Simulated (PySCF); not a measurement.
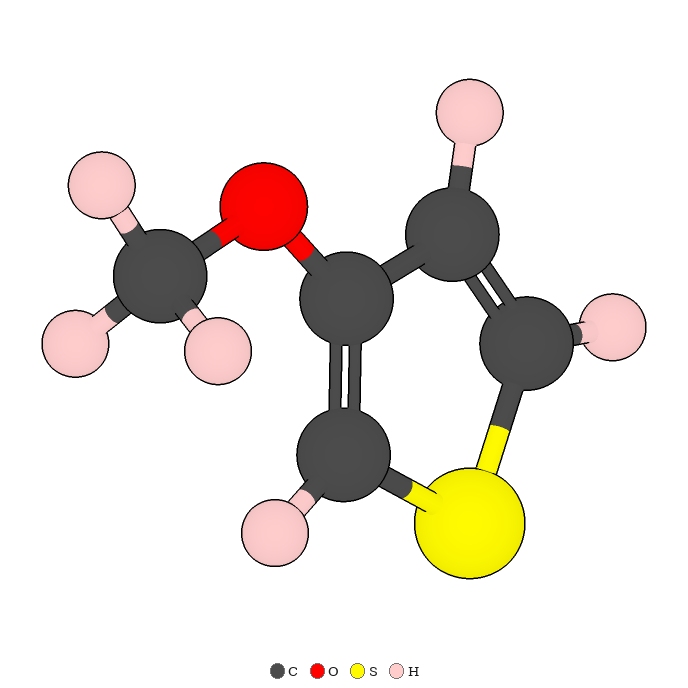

Simulated data, not a measurement (program: PySCF).

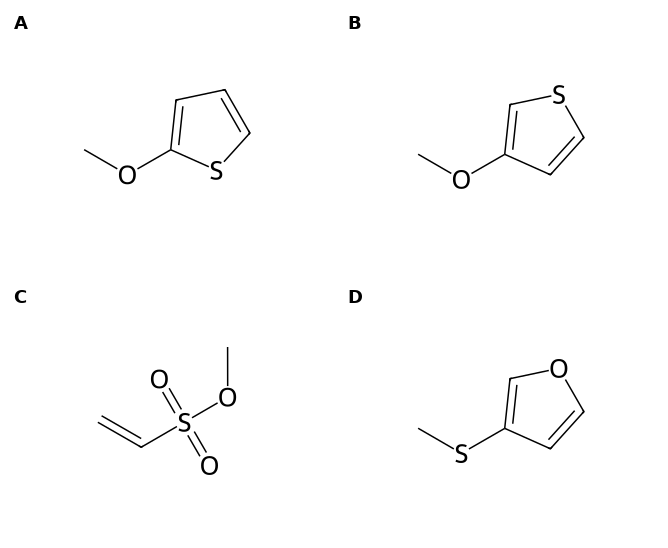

**Which structural formula matches the 3D model?**

B, `COc1ccsc1`.

Timing: 4 timed runs behind this (inputs of 13 atoms) needed 28 to 46 s of wall time each, on one thread (processor not recorded).
